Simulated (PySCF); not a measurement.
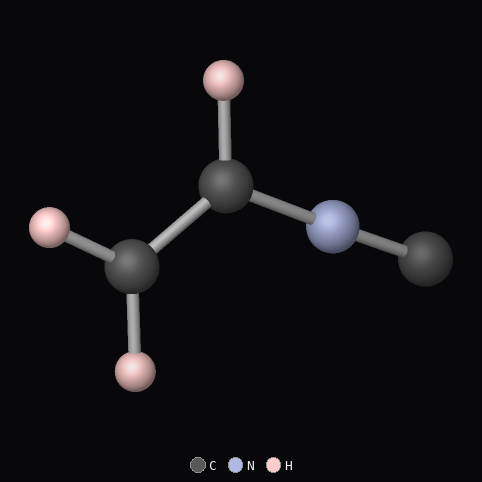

Ball-and-stick drawing of a structure. Every bond is drawn as one stick, whatever its order.

Computed geometry: PBE0-D3(BJ)/def2-SVP optimisation. No frequency run is at hand to confirm it as a minimum.

> What is the molecular formula?

C₃H₃N, 7 atoms: 3 carbon, 3 hydrogen and 1 nitrogen.

> Which point group does it belong to?

Cs.

> How many sets of symmetry-equivalent atoms are there?

7: 1 C, 1 N, 1 C, 1 C, 1 H, 1 H, 1 H.

More results for the same structure follow; atom numbers are the same in all pictures, views and colours differ.

### Shape

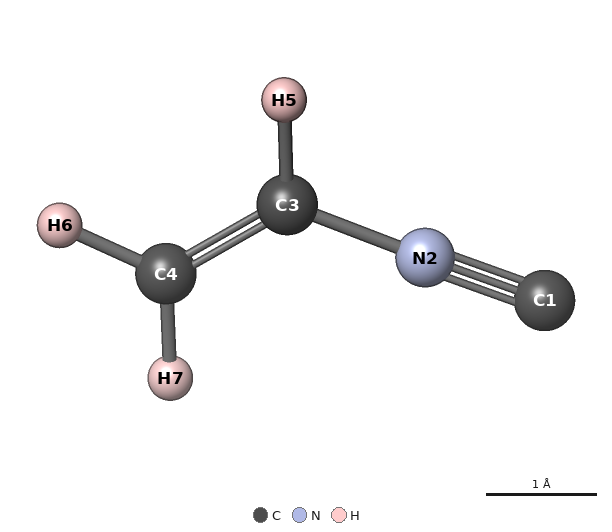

Numbered structure. No frequency run is at hand to confirm it as a minimum.

> Describe the coordination of atom 2.

N2 has 2 neighbours (C1 at 1.18, C3 at 1.37 Å); the arrangement is linear.

> Describe the coordination of atom 3.

C3 has 3 neighbours (N2 at 1.37, C4 at 1.33, H5 at 1.09 Å); the arrangement is trigonal planar.

> Describe the coordination of atom 4.

C4 has 3 neighbours (C3 at 1.33, H6 at 1.09, H7 at 1.09 Å); the arrangement is trigonal planar.

### Levels of theory compared

No frequency run is at hand to confirm it as a minimum. Program: PySCF 2.14.0.

Tabulate dipole (D) at these levels: BHandHLYP/aug-pcX-1 (pcseg-1 on H); PBE0/def2-SVPD; PBE0/def2-SVPD in chloroform (IEF-PCM); PBE0/def2-SVPD in dichloromethane (IEF-PCM); PBE0/pcSseg-1 in chloroform (IEF-PCM); PBE0/pcSseg-1 in dichloromethane (IEF-PCM); PBE0/pcSseg-1 in water (IEF-PCM); WP04/pcSseg-1 in chloroform (IEF-PCM); ωB97X-D/pcSseg-1 in chloroform (IEF-PCM).

```json
{"level": "BHandHLYP/aug-pcX-1 (pcseg-1 on H)", "dipole (D)": "3.35"}
{"level": "PBE0/def2-SVPD", "dipole (D)": "3.53"}
{"level": "PBE0/def2-SVPD in chloroform (IEF-PCM)", "dipole (D)": "4.31"}
{"level": "PBE0/def2-SVPD in dichloromethane (IEF-PCM)", "dipole (D)": "4.45"}
{"level": "PBE0/pcSseg-1 in chloroform (IEF-PCM)", "dipole (D)": "4.11"}
{"level": "PBE0/pcSseg-1 in dichloromethane (IEF-PCM)", "dipole (D)": "4.25"}
{"level": "PBE0/pcSseg-1 in water (IEF-PCM)", "dipole (D)": "4.39"}
{"level": "WP04/pcSseg-1 in chloroform (IEF-PCM)", "dipole (D)": "4.05"}
{"level": "ωB97X-D/pcSseg-1 in chloroform (IEF-PCM)", "dipole (D)": "4.04"}
```

### NMR shielding

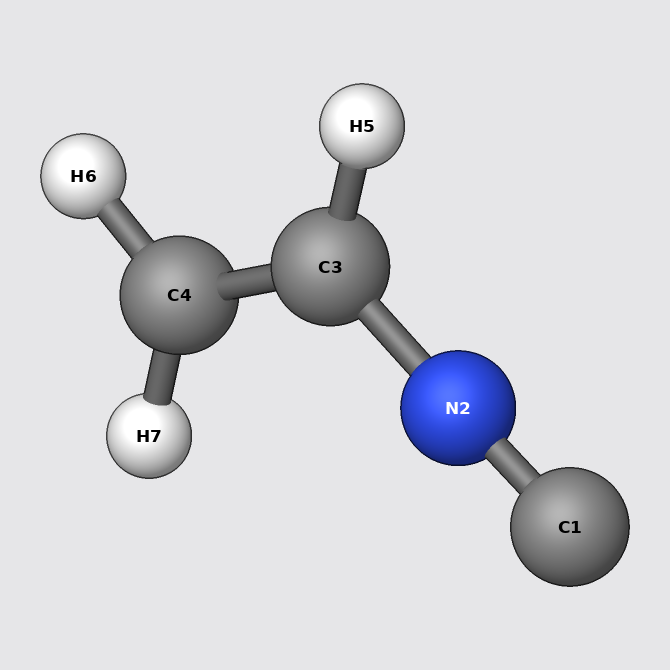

No frequency run is at hand to confirm it as a minimum. Method: GIAO PBE0/pcSseg-1 NMR shielding, non-relativistic, IEF-PCM chloroform (PySCF 2.14.0). Principal shieldings σ11 ≤ σ22 ≤ σ33, span Ω = σ33 − σ11, skew κ = 3(σiso − σ22)/Ω.

Give the shielding tensors of the N atoms.

```tsv
atom	σ11	σ22	σ33	σiso	Ω	κ
N2	−102.4	−84.8	360.5	57.8	462.9	0.92
```

Shieldings and span in ppm.

### Excitation

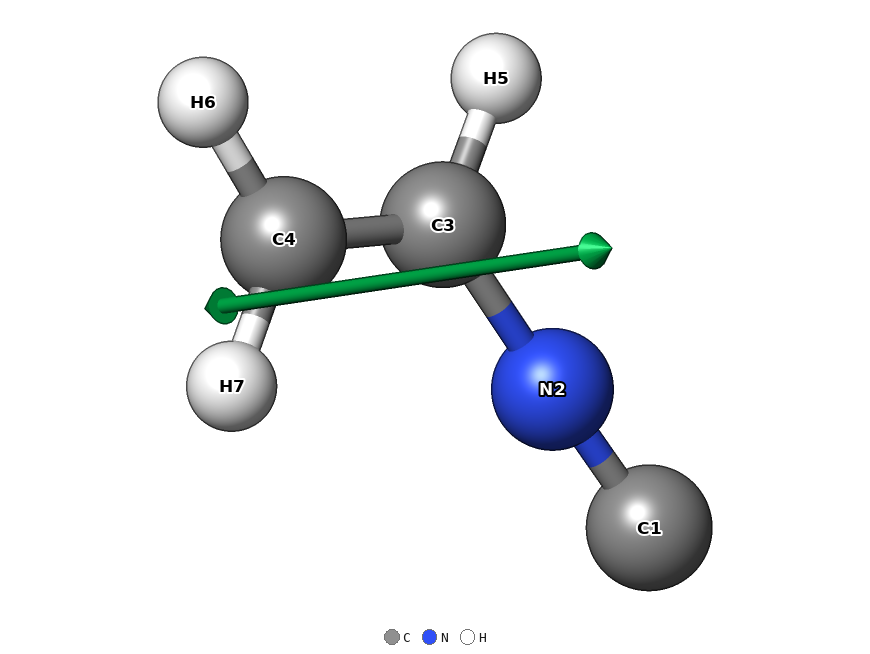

The double arrow shows the direction of the transition dipole to excited singlet state 5 (its length means nothing). No frequency run is at hand to confirm it as a minimum. Method: TDDFT PBE0/def2-SVPD, vertical, IEF-PCM chloroform (non-equilibrium linear response), core orbitals frozen in the response (PySCF 2.14.0).

> How is the transition polarised?

Normal to the molecular plane.

> Give its energy, strength and character.

7.92 eV (156 nm), oscillator strength 0.036, mainly HOMO → LUMO+2 (weight 0.98); transition dipole 1.09 D.

Timing: 8 timed runs behind this (inputs of 7 atoms) needed 7.1 to 15 s of wall time each (median 9.8 s), on one thread (processor not recorded). Of these: wB97X-D/pcSseg-1 NMR shielding, 8.3 s; PBE0/pcSseg-1 NMR shielding (2 runs), 7.1 to 10 s each; TDDFT PBE0/def2-SVPD (3 runs), 9.1 to 15 s each; PBE0-D3(BJ)/def2-SVP geometry optimisation, 10 s. Each time covers all that its run computed.
